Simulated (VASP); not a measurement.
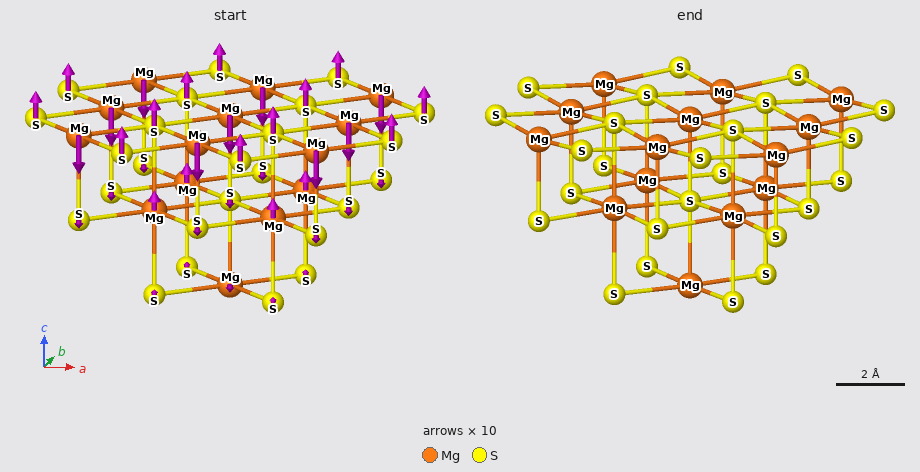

The structure of a slab of composition MgS before (left) and after (right) a relaxation, at one scale. The purple arrows give the displacements, 10 times their true length.

Style: ball-and-stick. Shown: the atoms within 5.8 Å of the atom that moves most (axes of the 2 × 2 repeat of the cell, outlined in the plane, without the vacuum), slightly off an axis.

The run lets the atoms move in a fixed cell.

Computed with VASP 6.6.1, Kohn-Sham DFT of a periodic cell, PBEsol, VASP PAW PBE potentials, recommended.

The input:
```
ALGO = Fast ; DIPOL = 0.5 0.5 0.500
EDIFF = 1E-7 ; EDIFFG = -0.01
ENCUT = 520 ; GGA = PS
IBRION = 2 ; IDIPOL = 3
ISIF = 2 ; ISMEAR = 0
KPAR = 4 ; LASPH = T
LCHARG = F ; LDIPOL = T
LREAL = F ; LWAVE = F
NELM = 120 ; NSW = 90
PREC = Accurate ; SIGMA = 0.03
```

Launched with:
```bash
cat potpaw_PBE.64/Mg/POTCAR potpaw_PBE.64/S/POTCAR > POTCAR
mpirun -np 4 vasp_std > vasp.out
```

Q: What changed between the two?

A: The largest moves relative to the layer's centre, 0.12 Å, are those of Mg atoms. Largest moves by element: Mg 0.12 Å, S 0.08 Å. The cell stays as it was. Near-neighbour distances that change, for instance: Mg–S 2.589 → 2.497 Å, Mg–S 2.589 → 2.634 Å, Mg–S 2.589 → 2.611 Å. Among the angles between lasting bonds that change: Mg–S–Mg 180.0° → 171.1°, S–Mg–S 180.0° → 171.1°, Mg–S–Mg 90.0° → 85.5°. The energy falls by 0.125 eV per cell of the calculation in 10 geometry steps. Largest force component: 0.63 eV/Å at the start, 0.0036 eV/Å at the end.

Timing: the PBEsol relaxation behind this (12 atoms in its input) took 4.6 min of wall time on 4 MPI ranks of Intel Xeon 6975P-C (Granite Rapids). The host was shared with other jobs, which can slow a run.
